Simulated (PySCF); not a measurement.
# One shape, several levels: CrO3 (SMILES [O]=[Cr](=[O])=[O])

We compute a comparison of 6 runs (HF/def2-SVP, B3LYP/def2-SVP, CAM-B3LYP/def2-SVP, PBE0/def2-SVP, TPSS/def2-SVP, B3LYP/6-31G*) of CrO3. Input form: a Python script.

Program for the calculation: PySCF 2.14.0.

## Step 1: The molecule

The species is CrO3 (4 atoms), meant as a singlet with charge 0. SMILES: `[O]=[Cr](=[O])=[O]`. The shape is that of a PBE0-D4/def2-TZVP optimisation.

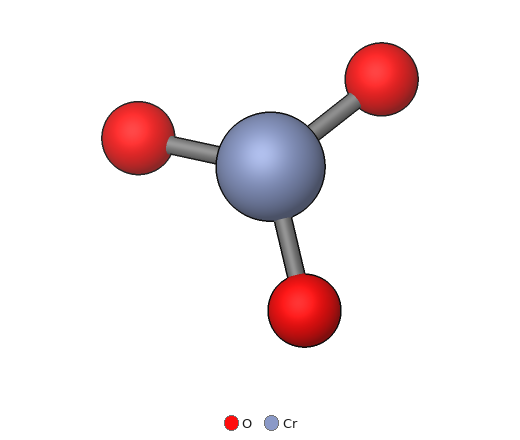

The structure, seen from a chosen angle (oxygen red, chromium light blue).

## Step 2: Energy and gradient at HF/def2-SVP (run 1)

Contents of calc.py:

```python
from pyscf import gto, scf

molecule = gto.Mole()
molecule.atom = [
    ('O', (-1.163680, -0.584640, 0.796540)),
    ('Cr', (0.035750, 0.194420, 0.166920)),
    ('O', (1.408990, -0.550380, 0.205610)),
    ('O', (-0.281060, 0.940610, -1.169070)),
]
molecule.verbose = 4
molecule.spin = 0
molecule.max_memory = 1860
molecule.basis = 'def2-svp'
molecule.build()

mf = scf.RHF(molecule)
mf.conv_tol = 1e-10
mf.kernel()
if not mf.converged:
    mf = mf.newton().run(mf.mo_coeff, mf.mo_occ)

e_tot = mf.e_tot
print('Final energy', e_tot)
grad = mf.nuc_grad_method().kernel()
mf.analyze()
```

Command:

```bash
$ OMP_NUM_THREADS=1 python calc.py
```

Standard output:

```text
PySCF version 2.14.0

[INPUT] num. atoms = 4
[INPUT] num. electrons = 48
[INPUT] charge = 0
[INPUT] spin (= nelec alpha-beta = 2S) = 0
[INPUT] symmetry False subgroup None
[INPUT] Mole.unit = angstrom
[INPUT] Symbol           X                Y                Z      unit          X                Y                Z       unit  Magmom
[INPUT]  1 O     -1.163680000000  -0.584640000000   0.796540000000 AA   -2.199036496634  -1.104809481466   1.505242447261 Bohr   0.0
[INPUT]  2 Cr     0.035750000000   0.194420000000   0.166920000000 AA    0.067557708953   0.367400553138   0.315433084712 Bohr   0.0
[INPUT]  3 O      1.408990000000  -0.550380000000   0.205610000000 AA    2.662605212251  -1.040067464438   0.388546588472 Bohr   0.0
[INPUT]  4 O     -0.281060000000   0.940610000000  -1.169070000000 AA   -0.531126424570   1.777495290027  -2.209222120445 Bohr   0.0

nuclear repulsion = 233.538853055025
number of shells = 29
number of NR pGTOs = 145
number of NR cGTOs = 73
basis = def2-svp
ecp = {}

[... 73 lines left out ...]
Nuclear Repulsion Energy =             233.538853055024987
[... 8 lines left out ...]
MO #3   energy= -22.7844192849914  occ= 2
[... 6 lines left out ...]
MO #10  energy= -2.53535953579372  occ= 2
[... 6 lines left out ...]
MO #17  energy= -0.683940163773215 occ= 2
[... 6 lines left out ...]
MO #24  energy= -0.489428219727352 occ= 2
[... 6 lines left out ...]
MO #31  energy= 0.212527407295504  occ= 0
[... 6 lines left out ...]
MO #38  energy= 0.867742466501964  occ= 0
[... 6 lines left out ...]
MO #45  energy= 1.29312711590236   occ= 0
[... 6 lines left out ...]
MO #52  energy= 2.48307345766273   occ= 0
[... 6 lines left out ...]
MO #59  energy= 2.9094510439562    occ= 0
[... 6 lines left out ...]
MO #66  energy= 3.22864493877246   occ= 0
[... 6 lines left out ...]
MO #73  energy= 3.7322259671848    occ= 0
[... 41 lines left out ...]
pop of  1 Cr 4f-2         0.00136
pop of  1 Cr 4f-1         0.00106
pop of  1 Cr 4f+0         0.00118
pop of  1 Cr 4f+1         0.00135
pop of  1 Cr 4f+2         0.00100
pop of  1 Cr 4f+3         0.00134
pop of  2 O 1s            1.99998
pop of  2 O 2s            1.86654
pop of  2 O 3s            0.00469
pop of  2 O 2px           1.43304
pop of  2 O 2py           1.59919
pop of  2 O 2pz           1.58165
pop of  2 O 3px           0.00455
pop of  2 O 3py           0.00303
pop of  2 O 3pz           0.00358
pop of  2 O 3dxy          0.00201
pop of  2 O 3dyz          0.00053
pop of  2 O 3dz^2         0.00065
pop of  2 O 3dxz          0.00163
pop of  2 O 3dx2-y2       0.00214
pop of  3 O 1s            1.99998
pop of  3 O 2s            1.86654
pop of  3 O 3s            0.00469
pop of  3 O 2px           1.78058
pop of  3 O 2py           1.26188
pop of  3 O 2pz           1.57141
pop of  3 O 3px           0.00277
pop of  3 O 3py           0.00538
pop of  3 O 3pz           0.00301
pop of  3 O 3dxy          0.00046
pop of  3 O 3dyz          0.00201
pop of  3 O 3dz^2         0.00235
pop of  3 O 3dxz          0.00156
pop of  3 O 3dx2-y2       0.00059
 ** Mulliken atomic charges  **
charge of    0O =     -0.50321
charge of    1Cr =      1.50963
charge of    2O =     -0.50321
charge of    3O =     -0.50321
Dipole moment(X, Y, Z, Debye):  0.43458,  2.36333,  2.02903
```

Wall time 7.2 s (1 thread of Arm Neoverse N1, shared host); peak memory 0.15 GiB.

## Step 3: Energy and forces at B3LYP/def2-SVP (run 2)

Contents of geometry.xyz:

```xyz
4

O     -1.163680    -0.584640     0.796540
Cr     0.035750     0.194420     0.166920
O      1.408990    -0.550380     0.205610
O     -0.281060     0.940610    -1.169070
```

Contents of job.py:

```python
import pyscf.grad
from pyscf import gto, dft

molecule = gto.M(
    atom='geometry.xyz',
    spin=0,
    max_memory=1860,
    basis='def2-svp',
    charge=0,
    verbose=4,
)

mf = dft.RKS(molecule)
mf.xc = 'b3lyp'
mf.conv_tol = 1e-10
mf.grids.level = 5
mf.kernel()
if not mf.converged:
    mf = mf.newton().run(mf.mo_coeff, mf.mo_occ)

etot = mf.e_tot
print('E(%s) = %.9f' % ('B3LYP', etot))
grad = mf.Gradients().kernel()
mf.analyze()
```

Command:

```bash
$ OMP_NUM_THREADS=1 python job.py
```

Standard output:

```text
PySCF version 2.14.0

[INPUT] num. atoms = 4
[INPUT] num. electrons = 48
[INPUT] charge = 0
[INPUT] spin (= nelec alpha-beta = 2S) = 0
[INPUT] symmetry False subgroup None
[INPUT] Mole.unit = angstrom
[INPUT] Symbol           X                Y                Z      unit          X                Y                Z       unit  Magmom
[INPUT]  1 O     -1.163680000000  -0.584640000000   0.796540000000 AA   -2.199036496634  -1.104809481466   1.505242447261 Bohr   0.0
[INPUT]  2 Cr     0.035750000000   0.194420000000   0.166920000000 AA    0.067557708953   0.367400553138   0.315433084712 Bohr   0.0
[INPUT]  3 O      1.408990000000  -0.550380000000   0.205610000000 AA    2.662605212251  -1.040067464438   0.388546588472 Bohr   0.0
[INPUT]  4 O     -0.281060000000   0.940610000000  -1.169070000000 AA   -0.531126424570   1.777495290027  -2.209222120445 Bohr   0.0

nuclear repulsion = 233.538853055025
number of shells = 29
number of NR pGTOs = 145
number of NR cGTOs = 73
basis = def2-svp
ecp = {}

[... 74 lines left out ...]
Nuclear Repulsion Energy =             233.538853055024987
[... 8 lines left out ...]
MO #3   energy= -21.2449317293429  occ= 2
[... 6 lines left out ...]
MO #10  energy= -2.010861688928    occ= 2
[... 6 lines left out ...]
MO #17  energy= -0.472952567038413 occ= 2
[... 6 lines left out ...]
MO #24  energy= -0.328706009010694 occ= 2
[... 6 lines left out ...]
MO #31  energy= 0.0888124629999454 occ= 0
[... 6 lines left out ...]
MO #38  energy= 0.659827766917067  occ= 0
[... 6 lines left out ...]
MO #45  energy= 1.01191645881762   occ= 0
[... 6 lines left out ...]
MO #52  energy= 2.19233103943804   occ= 0
[... 6 lines left out ...]
MO #59  energy= 2.56580017860158   occ= 0
[... 6 lines left out ...]
MO #66  energy= 2.88030135644847   occ= 0
[... 6 lines left out ...]
MO #73  energy= 3.38610866703857   occ= 0
[... 41 lines left out ...]
pop of  1 Cr 4f-2         0.00085
pop of  1 Cr 4f-1         0.00062
pop of  1 Cr 4f+0         0.00066
pop of  1 Cr 4f+1         0.00084
pop of  1 Cr 4f+2         0.00057
pop of  1 Cr 4f+3         0.00079
pop of  2 O 1s            1.99994
pop of  2 O 2s            1.87175
pop of  2 O 3s            0.00563
pop of  2 O 2px           1.43386
pop of  2 O 2py           1.52020
pop of  2 O 2pz           1.56351
pop of  2 O 3px           0.00307
pop of  2 O 3py           0.00188
pop of  2 O 3pz           0.00190
pop of  2 O 3dxy          0.00134
pop of  2 O 3dyz          0.00037
pop of  2 O 3dz^2         0.00044
pop of  2 O 3dxz          0.00110
pop of  2 O 3dx2-y2       0.00142
pop of  3 O 1s            1.99994
pop of  3 O 2s            1.87176
pop of  3 O 3s            0.00563
pop of  3 O 2px           1.69862
pop of  3 O 2py           1.36558
pop of  3 O 2pz           1.45337
pop of  3 O 3px           0.00198
pop of  3 O 3py           0.00244
pop of  3 O 3pz           0.00241
pop of  3 O 3dxy          0.00034
pop of  3 O 3dyz          0.00130
pop of  3 O 3dz^2         0.00153
pop of  3 O 3dxz          0.00110
pop of  3 O 3dx2-y2       0.00038
 ** Mulliken atomic charges  **
charge of    0O =     -0.40638
charge of    1Cr =      1.21916
charge of    2O =     -0.40639
charge of    3O =     -0.40639
Dipole moment(X, Y, Z, Debye):  0.38087,  2.07135,  1.77843
```

Run time: 27 s. Hardware: 1 thread of Arm Neoverse N1, shared host; peak memory 0.71 GiB.

Runs 3 to 5 aren't shown in full; the table further down has their settings and results.

## Step 4: Energy and forces at B3LYP/6-31G(d) (spherical functions) (run 6)

Contents of job.py:

```python
# chromic anhydride
import pyscf.grad
from pyscf import gto, dft

mol = gto.Mole()
mol.atom = 'O -1.163680 -0.584640 0.796540; Cr 0.035750 0.194420 0.166920; O 1.408990 -0.550380 0.205610; O -0.281060 0.940610 -1.169070'
mol.basis = '6-31g*'
mol.spin = 0
mol.verbose = 3
mol.max_memory = 1860
mol.charge = 0
mol.build()

calc0 = dft.RKS(mol)
calc0.xc = 'b3lyp'
calc0.grids.level = 5
calc0.conv_tol = 1e-10
calc0.kernel()
if not calc0.converged:
    calc0 = calc0.newton().run(calc0.mo_coeff, calc0.mo_occ)

e_final = calc0.e_tot
print('Final energy', e_final)
grad = calc0.Gradients().kernel()
calc0.analyze()
```

Command:

```bash
$ OMP_NUM_THREADS=1 python job.py
```

Standard output:

```text
converged SCF energy = -1270.04271198255
Final energy -1270.042711982549
--------------- RKS gradients ---------------
         x                y                z
0 O     0.0059594418     0.0040164244    -0.0029761205
1 Cr    -0.0008001470    -0.0043360280    -0.0037049433
2 O    -0.0067450491     0.0038470409    -0.0000545051
3 O     0.0015863377    -0.0035169102     0.0067324960
----------------------------------------------
**** MO energy ****
MO #1   energy= -215.926197389074  occ= 2
MO #2   energy= -24.9363480080165  occ= 2
MO #3   energy= -21.2269319932308  occ= 2
MO #4   energy= -21.2266380326857  occ= 2
MO #5   energy= -21.2266378737222  occ= 2
MO #6   energy= -19.2048210933748  occ= 2
MO #7   energy= -19.2047985648953  occ= 2
MO #8   energy= -19.2047968488978  occ= 2
MO #9   energy= -3.05750190032789  occ= 2
MO #10  energy= -2.00893052595673  occ= 2
MO #11  energy= -2.0089287164618   occ= 2
MO #12  energy= -1.99832290624266  occ= 2
MO #13  energy= -0.964057688728018 occ= 2
MO #14  energy= -0.941780559432009 occ= 2
MO #15  energy= -0.941778253665403 occ= 2
MO #16  energy= -0.466256754082196 occ= 2
MO #17  energy= -0.466256268585448 occ= 2
MO #18  energy= -0.432668630962098 occ= 2
MO #19  energy= -0.432665378872433 occ= 2
MO #20  energy= -0.429027291573252 occ= 2
MO #21  energy= -0.365196396815069 occ= 2
MO #22  energy= -0.349458872197619 occ= 2
MO #23  energy= -0.349458654951756 occ= 2
MO #24  energy= -0.323201038885746 occ= 2
MO #25  energy= -0.195193539393617 occ= 0
MO #26  energy= -0.139343971210622 occ= 0
MO #27  energy= -0.139342721299428 occ= 0
MO #28  energy= -0.0393895719546717 occ= 0
MO #29  energy= -0.0393885949473618 occ= 0
MO #30  energy= -0.0119704959286282 occ= 0
MO #31  energy= 0.0428464253120731 occ= 0
MO #32  energy= 0.049175998278755  occ= 0
MO #33  energy= 0.0491761527450746 occ= 0
MO #34  energy= 0.144236380302668  occ= 0
MO #35  energy= 0.282906834030195  occ= 0
MO #36  energy= 0.313384177373114  occ= 0
MO #37  energy= 0.313384282853389  occ= 0
MO #38  energy= 0.847473366751798  occ= 0
MO #39  energy= 0.847474129437897  occ= 0
MO #40  energy= 0.888826726563097  occ= 0
MO #41  energy= 0.888829396903223  occ= 0
MO #42  energy= 0.908775128919501  occ= 0
MO #43  energy= 0.983486955792223  occ= 0
MO #44  energy= 0.985145014521543  occ= 0
MO #45  energy= 0.987832477877101  occ= 0
MO #46  energy= 0.987832917777879  occ= 0
MO #47  energy= 1.16665596002245   occ= 0
MO #48  energy= 1.16665694928      occ= 0
MO #49  energy= 1.17542930476511   occ= 0
MO #50  energy= 1.32650738856887   occ= 0
MO #51  energy= 1.32651070586627   occ= 0
MO #52  energy= 1.42231119908549   occ= 0
MO #53  energy= 1.42231410320003   occ= 0
MO #54  energy= 1.51088534831408   occ= 0
MO #55  energy= 1.51873206126677   occ= 0
MO #56  energy= 1.58935329827601   occ= 0
MO #57  energy= 1.58935576559688   occ= 0
MO #58  energy= 1.60441907572372   occ= 0
MO #59  energy= 1.73270002268126   occ= 0
MO #60  energy= 1.73270389299999   occ= 0
MO #61  energy= 1.75251786687483   occ= 0
MO #62  energy= 1.78605088329863   occ= 0
MO #63  energy= 1.86870990648834   occ= 0
MO #64  energy= 1.86871325124594   occ= 0
MO #65  energy= 1.95224944161898   occ= 0
MO #66  energy= 1.95225729722447   occ= 0
MO #67  energy= 1.95474556722829   occ= 0
MO #68  energy= 2.22653230762627   occ= 0
MO #69  energy= 2.22653451237538   occ= 0
MO #70  energy= 2.44622332069055   occ= 0
MO #71  energy= 2.52984595974496   occ= 0
MO #72  energy= 2.52984659564192   occ= 0
MO #73  energy= 2.62778099850503   occ= 0
MO #74  energy= 2.75713226178687   occ= 0
MO #75  energy= 2.75713774868456   occ= 0
MO #76  energy= 2.87296515404182   occ= 0
 ** Mulliken atomic charges  **
charge of    0O =     -0.45412
charge of    1Cr =      1.36239
charge of    2O =     -0.45413
charge of    3O =     -0.45414
Dipole moment(X, Y, Z, Debye):  0.38680,  2.10357,  1.80610
```

It took 35 s on 1 thread of Arm Neoverse N1, shared host; peak memory 0.74 GiB.

## Step 5: All runs side by side

| run | level | integration grid | energy (Eh) | dipole moment (D) | HOMO energy (eV) | LUMO energy (eV) | wall time |
| --- | --- | --- | --- | --- | --- | --- | --- |
| 1 | HF/def2-SVP | – | -1267.201031 | 3.15 | -13.32 | -1.28 | 7.2 s |
| 2 | B3LYP/def2-SVP | 5 | -1269.811710 | 2.76 | -8.94 | -5.49 | 27 s |
| 3 | CAM-B3LYP/def2-SVP | 5 | -1269.742120 | 2.78 | -10.68 | -4.13 | 44 s |
| 4 | PBE0/def2-SVP | 5 | -1269.322379 | 2.81 | -9.30 | -5.22 | 27 s |
| 5 | TPSS/def2-SVP | 5 | -1269.934453 | 2.74 | -7.60 | -5.87 | 45 s |
| 6 | B3LYP/6-31G* (spherical functions) | 5 | -1270.042712 | 2.80 | -8.79 | -5.31 | 35 s |

## Step 6: Results

| quantity | value |
| --- | --- |
| run 6: total energy | -1270.04271 Eh |
| run 6: dipole moment | 2.80 D |
| run 6: HOMO energy | -8.79 eV |
| run 6: LUMO energy | -5.31 eV |
| run 6: HOMO–LUMO gap | 3.48 eV |
| run 6: largest force on an atom | 0.400 eV/Å |

In words: The dipole moment (its size) runs from 2.74 D (TPSS/def2-SVP) to 3.15 D (HF/def2-SVP). The HOMO–LUMO gap runs from 1.73 eV (TPSS/def2-SVP) to 12.03 eV (HF/def2-SVP). Exact exchange widens orbital gaps. Totals of different functionals can't be ranked against each other. All runs together took 3.1 min, the longest 45 s.
